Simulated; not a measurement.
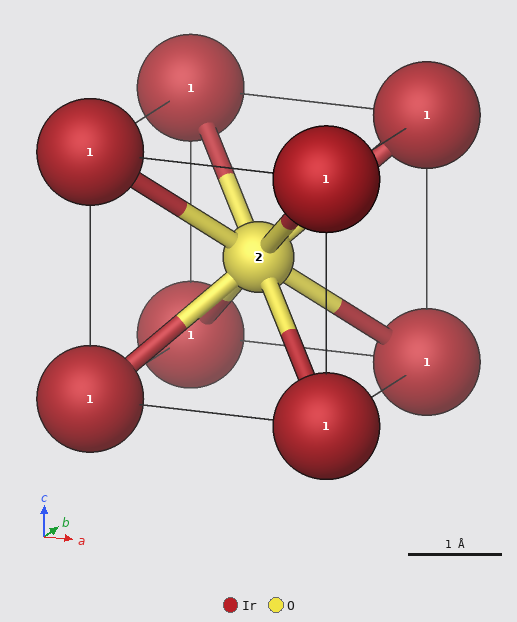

*The structure as given in the input (ball-and-stick view of the cell of the calculation, seen slightly off an axis; atoms are numbered from 1 in the order of the input). An atom can appear more than once, as a periodic image.*

Near neighbours in the periodic cell (some may lie outside the picture): Ir has 8 O at 2.41 Å; O has 8 Ir at 2.41 Å.

## Single-point calculation of IrO (part 1 of 3)

System: IrO (2 atoms in the cell).
Method: DFT r2SCAN, scalar-relativistic, plane waves, PAW.

The structure was built on a prototype by a generator; it need not be a known phase. The run did not end well. It belongs to a series of runs on one base structure; here: exchange couplings about the order: large parallel starting moments. Figures and captions count atoms from 1; the log counts them from 0 in places.

**Input**
```yaml
crystal:
  lattice:
    - [2.7857978864, 0.0, 0.0]
    - [0.0, 2.7857978864, 0.0]
    - [0.0, 0.0, 2.7857978864]
  atoms:
    - { symbol: Ir, position: [0.0, 0.0, 0.0], spin: 2.5 }
    - { symbol: O, position: [0.5, 0.5, 0.5] }
basis:
  ecutwfc: 500
kpoints:
  mp_grid: { grid: [16, 16, 16] }
hamiltonian:
  xc: r2scan
scf:
  occupations: { method: fermi_dirac, width: 0.05 }
output:
  forces: true
  stress: true
  eigenvalues: true
  populations: true
  eigenstates:
    nscf_kmesh: { grid: [18, 18, 18] }
    top_band: c23
    exchange_couplings: { magnetic: [{ species: Ir }] }
magnetization:
  spin_polarized: true
```

Run as:
```bash
dft run input.yaml --threads 1 --pin off --max-ram 2560MiB --backend cpu --events-out ev --progress --plain --runs-dir out
```

**The program's output**
```
Engine: dft, x86_64-unknown-linux-gnu
Pseudopotentials: kind: paw
Pseudopotential: Ir, paw, valence charge 17, recommended cutoff 500 eV (meta_gga), Ir.paw
Pseudopotential: O, paw, valence charge 6, recommended cutoff 500 eV (meta_gga), O.paw
Functional definition: r2SCAN
  parameter k0 = 0.174
  parameter k1 = 0.065
  parameter a1 = 4.9479
  exchange = r2scan_x(k0 = k0, k1 = k1, a1 = a1)
  correlation = r2scan_c
Crystal: 2 atoms, lattice volume = 21.620 Å³
Basis set: ecut = 500 eV, 515 PW (Γ), exchange–correlation on 96×96×96 points (64 copies of the dense FFT grid, shifted against one another)
Bands: 17, of which v1, the nominal top of the filled ones, is band 12 counted from 1 (11 counted from 0)
Symmetry: 48 space group operations
Space group: Pm-3m (ITA 221), of the structure as read, at distance tolerance 2.8e-5 Å
Magnetic group: BNS 221.92 (UNI 1594), of the structure as read, at distance tolerance 2.8e-5 Å
k-points: 165 of 4096
Non-local potential: Ir, projectors of the file, l = 0: 3, l = 1: 2, l = 2: 2, l = 3: 1
Non-local potential: O, projectors of the file, l = 0: 2, l = 1: 2, l = 2: 1
PAW form: soft (Blöchl's): semilocal exchange-correlation on the pseudo side does not see the compensation charge
PAW frozen core: Ir, regenerated for the run's functional (the file was generated under x = pbe(κ = 0.804, μ = 0.2195149727645171), c = pbe(β = 0.06672455060314922))
PAW frozen core: O, regenerated for the run's functional (the file was generated under x = pbe(κ = 0.804, μ = 0.2195149727645171), c = pbe(β = 0.06672455060314922))
PAW one-centre angular grid: Ir, 590 points (default); XC on 160 Gauss nodes
PAW one-centre angular grid: O, 302 points (default); XC on 160 Gauss nodes
Initial density: superposition of atomic densities (chi_scale 0.1, normalization cell, long waves kept (reshape's long-wave potential 0.00 eV rms))
Starting moments: Σ|m| = 2.5 μB on 1 of 2 sites
Initial wavefunctions: pseudopotential atomic-orbital guess
Functional: x = r2scan, c = r2scan; τ floored in thin density (d = 2e-4 eV/Å³)
```

Cost: the run behind this (2 atoms in its input) lasted 67 s of wall time on one thread of virtual AMD Turin (Zen 5), with a peak memory of 0.5 GiB. The host was shared, so the time is rough. The program was a development build.
